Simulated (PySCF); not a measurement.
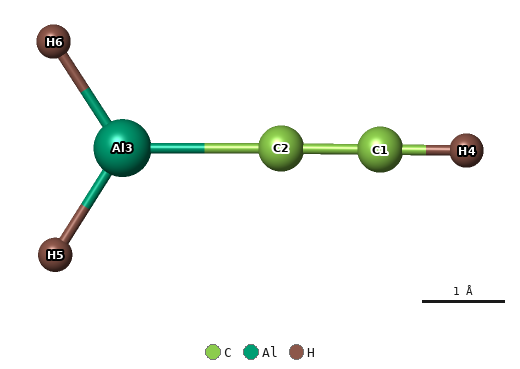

*The input geometry (ball-and-stick view, seen on its broad side; atoms are numbered from 1 in the order of the input). Sticks mark near contacts.*

Bond lengths as drawn: Al–C 1.94 Å, Al–H 1.55 Å, C–C 1.21 Å and C–H 1.06 Å.

NMR shielding calculation of C2H3Al

- system: C2H3Al (ethynylalumane)
- method: GIAO LDA/IGLO-III NMR shielding, non-relativistic, IEF-PCM tetrahydrofuran (PySCF 2.14.0)

The geometry comes from this level: GFN2-xTB. It belongs to a series of runs on one base structure; here: solvent tetrahydrofuran; LDA/IGLO-III. Figures and captions count atoms from 1; the log counts them from 0 in places.

The input
```
{"job": {"kind": "nmr", "xc": "LDA", "basis": "IGLO-III", "solvent": "tetrahydrofuran", "pop": false}, "charge": 0, "multiplicity": 1}
C      1.865912    -0.224605    -0.123712
C      0.664532    -0.071923    -0.042359
Al    -1.261582     0.155430     0.085270
H      2.911390    -0.356820    -0.193979
H     -2.244900    -1.039640     0.001637
H     -1.932229     1.539548     0.277865
```

The first line tells a small driver script what to run in PySCF; the rest is the geometry in Å.

Run on 1 CPU thread, shared host.

Launched with:
```bash
OMP_NUM_THREADS=1 python <driver script> task.json out
```

What the program printed
```
coarse grid: 5656 points
cycle   1  E = -318.5514058919  dE =  3.224e-02  |g| = 5.090e-01  |ddm| = 2.155e+00
cycle   2  E = -318.4559430778  dE =  9.546e-02  |g| = 7.409e-01  |ddm| = 1.005e+00
cycle   3  E = -318.6077474842  dE = -1.518e-01  |g| = 1.426e-01  |ddm| = 6.088e-01
cycle   4  E = -318.6090310214  dE = -1.284e-03  |g| = 1.254e-01  |ddm| = 1.197e-01
cycle   5  E = -318.6130739970  dE = -4.043e-03  |g| = 1.793e-02  |ddm| = 5.613e-02
cycle   6  E = -318.6131584744  dE = -8.448e-05  |g| = 1.547e-03  |ddm| = 1.093e-02
cycle   7  E = -318.6131590067  dE = -5.322e-07  |g| = 3.123e-04  |ddm| = 2.309e-03
final grid: 50424 points
cycle   8  E = -318.6178695338  dE = -2.169e-05  |g| = 2.341e-03  |ddm| = 2.827e-02
cycle   9  E = -318.6178690095  dE =  5.243e-07  |g| = 2.358e-03  |ddm| = 2.448e-03
cycle  10  E = -318.6178693940  dE = -3.845e-07  |g| = 1.784e-03  |ddm| = 1.690e-03
cycle  11  E = -318.6178702064  dE = -8.123e-07  |g| = 3.303e-04  |ddm| = 7.956e-04
cycle  12  E = -318.6178702350  dE = -2.860e-08  |g| = 3.228e-05  |ddm| = 2.466e-04
cycle  13  E = -318.6178702352  dE = -2.257e-10  |g| = 3.251e-06  |ddm| = 2.069e-05
```

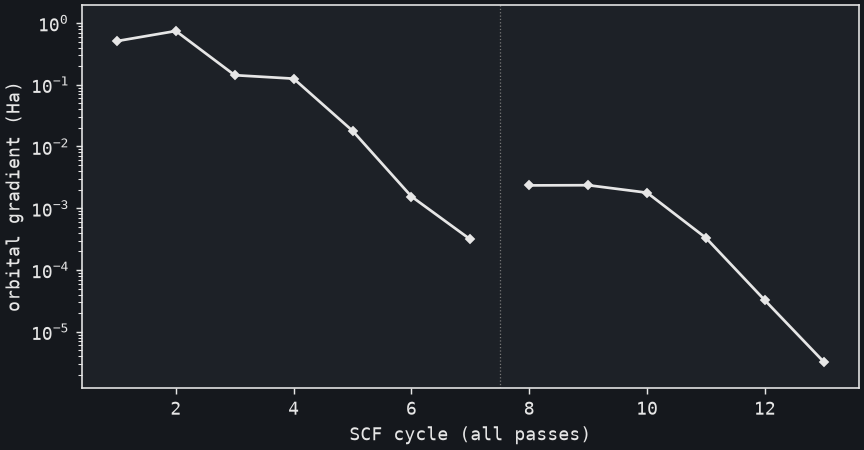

*Convergence of the self-consistent field: orbital gradient against the SCF cycle. The dotted line marks the change from a coarse to the final integration grid.*

The first 7 cycles use a coarse grid, the final grid takes over at cycle 8, and the field converges after 13 cycles in all.

```
converged SCF energy = -318.6178702352

GIAO shielding tensors (ppm)
atom      isotropic    diamagn.    paramagn.     s11        s22        s33       span
  0 C       67.488     271.405    -203.917    -19.854    -17.101    239.418    259.272
  1 C       74.394     247.441    -173.047    -32.522    -22.109    277.811    310.333
  2 Al     284.123     800.840    -516.717    169.023    306.360    376.986    207.963
  3 H       29.032      30.559      -1.527     24.362     24.615     38.118     13.756
  4 H       25.932      28.099      -2.167     23.821     24.235     29.742      5.921
  5 H       25.933      28.087      -2.154     23.825     24.220     29.756      5.931
```

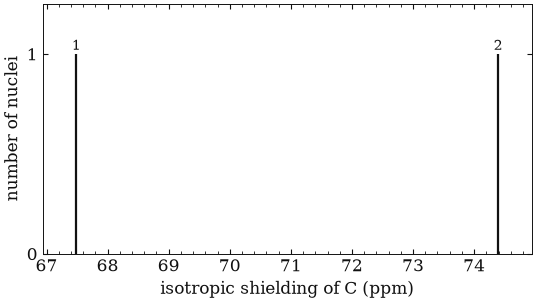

*Isotropic shieldings of the carbon nuclei in this fixed geometry, labelled by atom number; shielding grows to the right, so chemical shift grows to the left.*

The least shielded is C1 (67.5 ppm), the most shielded C2 (74.4 ppm).

Summary

| quantity | value |
| --- | --- |
| outcome | converged |
| total energy | −318.617870 hartree |
| HOMO | −6.93 eV |
| LUMO | −2.59 eV |
| dipole moment | 0.63 D |
| isotropic shielding, C | 67.5 to 74.4 ppm |
| isotropic shielding, Al | 284.1 ppm |
| isotropic shielding, H | 25.9 to 29.0 ppm |
| wall time | 3.6 s |
| peak memory | 0.46 GiB |

Notes

Settings noted for this run: solvent tetrahydrofuran; LDA/IGLO-III.

Hardware used: one thread of Intel Xeon Platinum 8488C. The machine was shared with other jobs.
